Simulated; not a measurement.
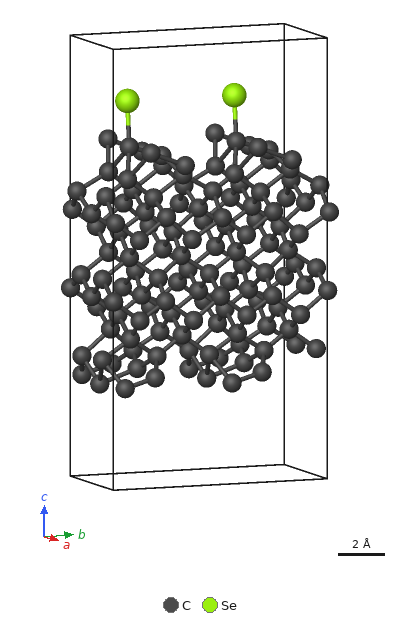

*The structure as given in the input (ball-and-stick view of the 1 × 2 repeat of the cell, with the vacuum cut short, seen slightly off an axis).*

**C48Se: single-point calculation (part 1 of 2)**

- system: C48Se (slab, 49 atoms in the cell)
- method: DFT, r2SCAN, plane waves, PAW, no spin polarisation

### Input file
```yaml
crystal:
  lattice:
    - [3.553803, 3.553803, 0.000000]
    - [-3.553803, 3.553803, 0.000000]
    - [0.000000, 0.000000, 23.772958]
  atoms:
    - { symbol: C, position: [0.013733, 0.105451, 0.285326] }
    - { symbol: C, position: [0.012149, 0.998964, 0.446724] }
    - { symbol: C, position: [0.013221, 0.014966, 0.591676] }
    - { symbol: C, position: [0.489747, 0.427920, 0.305542] }
    - { symbol: C, position: [0.485390, 0.471883, 0.440526] }
    - { symbol: C, position: [0.507806, 0.496191, 0.594672] }
    - { symbol: C, position: [0.244559, 0.011424, 0.327000] }
    - { symbol: C, position: [0.248574, 0.001474, 0.477054] }
    - { symbol: C, position: [0.265500, 0.956554, 0.632469] }
    - { symbol: C, position: [0.751596, 0.508542, 0.334280] }
    - { symbol: C, position: [0.785638, 0.506979, 0.479175] }
    - { symbol: C, position: [0.748204, 0.477204, 0.627352] }
    - { symbol: C, position: [0.002760, 0.390571, 0.302058] }
    - { symbol: C, position: [0.992229, 0.491463, 0.442087] }
    - { symbol: C, position: [0.012454, 0.493574, 0.597925] }
    - { symbol: C, position: [0.480794, 0.082593, 0.280419] }
    - { symbol: C, position: [0.488090, 0.002731, 0.442897] }
    - { symbol: C, position: [0.503865, 0.996412, 0.596625] }
    - { symbol: C, position: [0.225809, 0.497401, 0.332340] }
    - { symbol: C, position: [0.255700, 0.507744, 0.479671] }
    - { symbol: C, position: [0.239470, 0.489592, 0.629071] }
    - { symbol: C, position: [0.764293, 0.992453, 0.332793] }
    - { symbol: C, position: [0.742242, 0.002982, 0.481549] }
    - { symbol: C, position: [0.761848, 0.026285, 0.634675] }
    - { symbol: C, position: [0.266247, 0.731140, 0.364360] }
    - { symbol: C, position: [0.259063, 0.760597, 0.516794] }
    - { symbol: C, position: [0.251625, 0.764378, 0.670859] }
    - { symbol: C, position: [0.777897, 0.249431, 0.369412] }
    - { symbol: C, position: [0.740505, 0.255636, 0.519133] }
    - { symbol: C, position: [0.754244, 0.231410, 0.663951] }
    - { symbol: C, position: [0.996133, 0.250861, 0.408636] }
    - { symbol: C, position: [0.013772, 0.238806, 0.557826] }
    - { symbol: C, position: [0.015479, 0.347210, 0.718301] }
    - { symbol: C, position: [0.495330, 0.744261, 0.404850] }
    - { symbol: C, position: [0.533763, 0.746771, 0.556541] }
    - { symbol: C, position: [0.498052, 0.656943, 0.696966] }
    - { symbol: C, position: [0.260130, 0.271402, 0.374061] }
    - { symbol: C, position: [0.253551, 0.255654, 0.515846] }
    - { symbol: C, position: [0.249591, 0.256925, 0.664701] }
    - { symbol: C, position: [0.740558, 0.747932, 0.370542] }
    - { symbol: C, position: [0.724286, 0.746925, 0.517123] }
    - { symbol: C, position: [0.771588, 0.744472, 0.667687] }
    - { symbol: C, position: [0.002553, 0.749573, 0.404590] }
    - { symbol: C, position: [0.992759, 0.740350, 0.553789] }
    - { symbol: C, position: [0.998645, 0.673276, 0.691558] }
    - { symbol: C, position: [0.504841, 0.243957, 0.407662] }
    - { symbol: C, position: [0.504519, 0.255622, 0.561240] }
    - { symbol: C, position: [0.520872, 0.342439, 0.716860] }
    - { symbol: Se, position: [0.488700, 0.337565, 0.801164] }
kpoints:
  mp_grid: { grid: [2, 2, 1] }
hamiltonian:
  xc: r2scan
scf:
  occupations: { method: fermi_dirac, width: 0.01 }
  max_iter: 70
output:
  forces: true
  eigenvalues: true
  stress: true
  write_density: true
  write_potential: true
  elf: true
  volumetric_format: npy
```

Launch command:
```bash
dft run in.yaml --threads 8 --pin off --max-ram 13300MiB --runs-dir r --events-out ev --progress --plain
```

### What the program printed
```
Pseudopotentials: kind: paw
Functional definition: r2SCAN
  parameter k0 = 0.174
  parameter k1 = 0.065
  parameter a1 = 4.9479
  exchange = r2scan_x(k0 = k0, k1 = k1, a1 = a1)
  correlation = r2scan_c
Crystal: 49 atoms, lattice volume = 600.482 Å³
Basis set: ecut = 500 eV, 15203 PW (Γ), exchange–correlation on 160×160×720 points (64 copies of the dense FFT grid, shifted against one another)
Bands: 153, of which v1, the nominal top of the filled ones, is band 104 counted from 1 (103 counted from 0)
Symmetry: 1 space group operations
Space group: P1 (ITA 1), of the structure as read, at distance tolerance 8.4e-5 Å
k-points: 4
Non-local potential: C, projectors of the file, l = 0: 2, l = 1: 2, l = 2: 1
Non-local potential: Se, projectors of the file, l = 0: 2, l = 1: 2, l = 2: 3, l = 3: 1
PAW form: soft (Blöchl's): semilocal exchange-correlation on the pseudo side does not see the compensation charge
PAW frozen core: C, regenerated for the run's functional (the file was generated under x = pbe(κ = 0.804, μ = 0.2195149727645171), c = pbe(β = 0.06672455060314922))
PAW frozen core: Se, regenerated for the run's functional (the file was generated under x = pbe(κ = 0.804, μ = 0.2195149727645171), c = pbe(β = 0.06672455060314922))
PAW one-centre angular grid: C, 302 points (default); XC on 239 of its mesh's 2573 points in the sphere
PAW one-centre angular grid: Se, 590 points (default); XC on 160 Gauss nodes
Initial density: superposition of atomic densities (neutral atoms: chi_scale 0, normalization atom), corrected by the library's trained network
Initial wavefunctions: pseudopotential atomic-orbital guess
Functional: x = r2scan, c = r2scan; τ floored in thin density (d = 2e-4 eV/Å³)
SCF iter   1: F=—  HF=-17510.740234 eV  |F-HF|=—  |Δ(HF+E_count)|=         —  Δρ=2.03e-2  dr2=1.36e1  dr2_τ=8.14e0  ethr=1.77e-3  ⟨swp⟩=8.0  Hψ=3429  notcnv=0  defer=132
preconditioner: auto → Resta (q_TF=auto, 2.286 Å⁻¹)  ε∞=2.8  [insulator: Δε(μ)=0.288 eV  Ē_g=15.845 eV  σ=0.010 eV  W_gap=1.00  n_scr=120 (ndim 8)  ℏωp=21.3 eV  f_vac=0.428  D(μ)=0.00/eV (n_scr^D=0)  ε∞_Penn≈2.8  vacuum switching on, ρ_ref=1.8e-2 e/Å³]
SCF iter   2: F=—  HF=-17515.185076 eV  |F-HF|=—  |Δ(HF+E_count)|=    4.44e0  Δρ=4.16e-2  dr2=9.25e1  dr2_τ=7.79e-1  ethr=1.77e-3  ⟨swp⟩=3.2  Hψ=1089  notcnv=0  defer=173  recentre
preconditioner: auto → LDOS  [metal: Δε(μ)=0.018 eV  Ē_g=16.247 eV  σ=0.010 eV  W_gap=0.43  n_scr=120 (ndim 8)  ℏωp=21.3 eV  f_vac=0.431  D(μ)=20.40/eV (n_scr^D=138)  β→1.0]
SCF iter   3: F=—  HF=-17510.993822 eV  |F-HF|=—  |Δ(HF+E_count)|=    4.19e0  Δρ=1.37e-2  dr2=5.67e0  dr2_τ=1.68e-2  ethr=1.77e-3  ⟨swp⟩=3.0  Hψ=857  notcnv=0  defer=174
SCF iter   4: F=—  HF=-17510.586763 eV  |F-HF|=—  |Δ(HF+E_count)|=   4.07e-1  Δρ=1.32e-2  dr2=1.31e1  dr2_τ=7.91e-2  ethr=1.77e-3  ⟨swp⟩=2.0  Hψ=750  notcnv=0  defer=171  recentre
SCF iter   5: F=—  HF=-17510.503519 eV  |F-HF|=—  |Δ(HF+E_count)|=   8.32e-2  Δρ=4.03e-3  dr2=6.67e-1  dr2_τ=4.52e-3  ethr=1.77e-3  ⟨swp⟩=1.0  Hψ=704  notcnv=0  defer=171
SCF iter   6: F=—  HF=-17510.474310 eV  |F-HF|=—  |Δ(HF+E_count)|=   2.92e-2  Δρ=5.57e-3  dr2=2.06e0  dr2_τ=9.05e-3  ethr=3.21e-4  ⟨swp⟩=2.0  Hψ=495  notcnv=0  defer=172  recentre
SCF iter   7: F=—  HF=-17510.469062 eV  |F-HF|=—  |Δ(HF+E_count)|=   5.25e-3  Δρ=2.35e-3  dr2=2.34e-1  dr2_τ=1.33e-3  ethr=3.21e-4  ⟨swp⟩=1.0  Hψ=704  notcnv=0  defer=172
SCF iter   8: F=—  HF=-17510.464739 eV  |F-HF|=—  |Δ(HF+E_count)|=   4.32e-3  Δρ=1.46e-3  dr2=1.24e-1  dr2_τ=6.51e-4  ethr=1.12e-4  ⟨swp⟩=2.0  Hψ=449  notcnv=0  defer=172
SCF iter   9: F=—  HF=-17510.463406 eV  |F-HF|=—  |Δ(HF+E_count)|=   1.33e-3  Δρ=5.84e-4  dr2=5.48e-3  dr2_τ=6.77e-5  ethr=5.95e-5  ⟨swp⟩=1.8  Hψ=440  notcnv=0  defer=173
SCF iter  10: F=—  HF=-17510.463118 eV  |F-HF|=—  |Δ(HF+E_count)|=   2.88e-4  Δρ=5.54e-4  dr2=8.88e-3  dr2_τ=5.95e-5  ethr=2.64e-6  ⟨swp⟩=2.8  Hψ=823  notcnv=0  defer=175
SCF iter  11: F=—  HF=-17510.463060 eV  |F-HF|=—  |Δ(HF+E_count)|=   5.81e-5  Δρ=2.48e-4  dr2=1.08e-3  dr2_τ=1.06e-5  ethr=2.64e-6  ⟨swp⟩=1.0  Hψ=437  notcnv=0  defer=175
SCF iter  12: F=—  HF=-17510.463070 eV  |F-HF|=—  |Δ(HF+E_count)|=   9.48e-6  Δρ=1.82e-4  dr2=3.36e-4  dr2_τ=2.32e-6  ethr=5.19e-7  ⟨swp⟩=2.0  Hψ=457  notcnv=0  defer=175
SCF iter  13: F=—  HF=-17510.463044 eV  |F-HF|=—  |Δ(HF+E_count)|=   2.62e-5  Δρ=1.27e-4  dr2=1.92e-4  dr2_τ=3.21e-6  ethr=1.62e-7  ⟨swp⟩=2.0  Hψ=578  notcnv=0  defer=175
SCF iter  14: F=—  HF=-17510.463048 eV  |F-HF|=—  |Δ(HF+E_count)|=   4.39e-6  Δρ=5.80e-5  dr2=2.57e-5  dr2_τ=6.35e-7  ethr=9.24e-8  ⟨swp⟩=2.5  Hψ=693  notcnv=0  defer=175
SCF iter  15: F=—  HF=-17510.462727 eV  |F-HF|=—  |Δ(HF+E_count)|=   3.21e-4  Δρ=3.75e-5  dr2=1.52e-5  dr2_τ=4.27e-7  ethr=1.23e-8  ⟨swp⟩=2.0  Hψ=801  notcnv=0  defer=175
SCF iter  16: F=—  HF=-17510.462726 eV  |F-HF|=—  |Δ(HF+E_count)|=   1.41e-6  Δρ=1.94e-5  dr2=4.28e-6  dr2_τ=3.86e-8  ethr=7.29e-9  ⟨swp⟩=2.0  Hψ=691  notcnv=0  defer=175
SCF iter  17: F=—  HF=-17510.462725 eV  |F-HF|=—  |Δ(HF+E_count)|=   1.93e-7  Δρ=1.33e-5  dr2=1.85e-6  dr2_τ=2.18e-8  ethr=2.06e-9  ⟨swp⟩=2.8  Hψ=851  notcnv=0  defer=175
SCF iter  18: F=—  HF=-17510.462725 eV  |F-HF|=—  |Δ(HF+E_count)|=   1.39e-7  Δρ=1.07e-5  dr2=5.73e-6  dr2_τ=3.34e-8  ethr=8.88e-10  ⟨swp⟩=2.8  Hψ=885  notcnv=0  defer=175  recentre
SCF iter  19: F=—  HF=-17510.462725 eV  |F-HF|=—  |Δ(HF+E_count)|=   4.66e-8  Δρ=6.10e-6  dr2=9.45e-7  dr2_τ=1.45e-8  ethr=8.88e-10  ⟨swp⟩=2.2  Hψ=612  notcnv=0  defer=175
SCF iter  20: F=-17510.462725 eV  HF=-17510.462725 eV  |F-HF|=1.96e-9  |Δ(HF+E_count)|=   4.00e-8  Δρ=1.78e-6  dr2=2.74e-8  dr2_τ=1.66e-9  ethr=4.81e-11  ⟨swp⟩=31.0  Hψ=7559  notcnv=0
SCF 1 converged in 20 iterations: F = -17510.462725 eV  dr2 = 2.74e-8
  greatest PAW one-centre occupation: 1.000 electrons in one spin orbital (limit 2), on the Se atom at site 48 (counted from 0), in its partial waves of l = 2
```

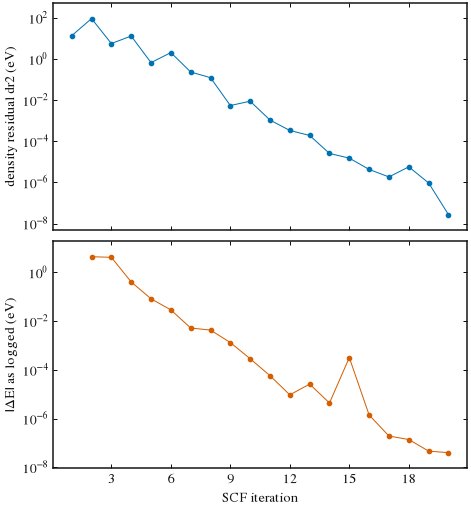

*Convergence of the self-consistent field: density residual dr2 and size of the energy change against the SCF iteration.*

The residual falls unevenly and jumps up by a factor of two or more 4 times on the way down.

```
SCF converged after 20 iterations
Free energy (F): -17510.462725 eV
Harris-Foulkes:  -17510.462725 eV  (|F-HF|=1.96e-9)
Internal energy: -17510.454251 eV  (E = F + TS)
E sigma→0 (E₀):  -17510.458488 eV
Entropy (-TS):   -0.008474 eV (-0.173 meV/atom)
Fermi energy:    3.716766 eV
--- Per-component energies (eV) ---
  E_band       = -1733.175794
  E_kinetic    = 4477.379174
  E_local      = -153158.758696  (includes V_loc(G=0)·N_el)
  E_nonlocal   = 682.675102
  E_hartree    = 74722.995994
  E_xc         = -2373.507159
  E_vxc        = -3252.541565  (∫ρ·V_xc dr)
  E_paw        = -6755.470301  (= ΣΔE_a)
  E_vpaw       = -103.060836  (= ΣTr[D̂ρ^β])
  E_aug_tail   = -0.000000  (compensation charges beyond the density's cutoff)
  E_vtau       = 175.124806  (kinetic-family band-sum trace: ∫τ·v_τ [+ j·A + Jᵃ·Aᵃ] dr)
  E_ewald      = 64897.185543
  E_core_change = -2.953910  (= ΣΔE_core)
  E_smearing   = -0.008474  (= −TS)
  E_closure    = 0.000000  (closes the sum)
  Σ components = -17510.462725   (vs F -17510.462725, Δ=0.00e0)
--- Forces (eV/Å), atoms counted from 1 ---
  atom   1  C     -1.28471108    -0.24103366     4.28472269
  atom   2  C     -3.45588719    -4.09408240    -4.46390484
  atom   3  C      4.14116513    -5.56258105     2.54301602
  atom   4  C      2.94241239    -1.23166713    -1.37081333
  atom   5  C     -2.02134939     7.83429905     3.11068814
  atom   6  C     -2.07106219    -0.15809252    -2.53312191
  atom   7  C      0.35520471     2.44873561     0.38258461
  atom   8  C      1.11247189     2.07072102     5.76730657
  atom   9  C     -9.29521991     7.51684505    -3.02828068
  atom  10  C      1.88049017    -4.72781666    -3.53384001
  atom  11  C     -6.17224937    -8.88005132     3.94235221
  atom  12  C      0.40842760     1.91134359     2.58722127
  atom  13  C     -1.94705369    -1.31136297    -0.54841595
  atom  14  C      0.88890585     5.82987254     0.16908524
  atom  15  C     -3.72749404    -3.20937412    -8.32658017
  atom  16  C     -0.97365310     1.96369184     3.55692187
  atom  17  C      3.32574947     0.47130303    -1.14136853
  atom  18  C      2.06927318     1.32720919    -1.81069894
  atom  19  C      5.48544672     1.91551138    -2.51362973
  atom  20  C      1.00286579    -1.68707909     0.59745224
  atom  21  C      3.84395002     3.81603602     1.56553138
  atom  22  C     -3.61449623     2.48693438    -2.01683832
  atom  23  C      0.23213166    -0.24088647     0.52314745
  atom  24  C      9.20183393    -9.09110641    -5.76201214
  atom  25  C     -8.32917508     0.96299503     0.42877107
  atom  26  C      0.74645981    -2.29680955     0.72998936
  atom  27  C      5.57431952    -5.18927963     3.90176628
  atom  28  C     -1.72031158    -5.02316568     1.07249427
  atom  29  C      3.04675842     1.67602723     0.72171750
  atom  30  C     -9.36027884     8.68725300     9.44606210
  atom  31  C      3.08309860     1.69587720     0.16133959
  atom  32  C     -3.02153203     2.39248951    -3.39463330
  atom  33  C     -0.34543697     0.87879439    -4.00419724
  atom  34  C      0.56724273    -0.72675989     0.16106050
  atom  35  C     -6.65991941    -6.16430113     2.52571403
  atom  36  C      2.30837591     1.17268108     1.75520228
  atom  37  C      3.00827289    -5.62754514    -2.31340776
  atom  38  C      0.10033164    -0.28737389     2.84927569
  atom  39  C      0.80380858    -1.20937502     4.92077464
  atom  40  C      1.67709853     3.72141219    -2.98154290
  atom  41  C      6.62201891     7.45046579    -2.83264493
  atom  42  C     -4.64421623    -3.47807278    -0.22012807
  atom  43  C      0.27820738    -0.00499034     1.32422103
  atom  44  C     -0.23948811     3.29015917     1.48113782
  atom  45  C      5.17283811     0.52351618     4.82207882
  atom  46  C      0.78529198    -0.40928301    -2.03683023
  atom  47  C      0.52943960    -2.27225615    -5.30192080
  atom  48  C     -2.57642133     0.80667138    -2.13363509
  atom  49  Se     0.26605671     0.27353850    -3.06316613
  max |Σ_I F_I| component: 3.73e-5 eV/Å
```

The r2SCAN single point behind this (49 atoms in its input) took 12 s (wall time) on 8 threads of Intel Xeon 6975P-C. The host was shared with other jobs. The program was a development build.
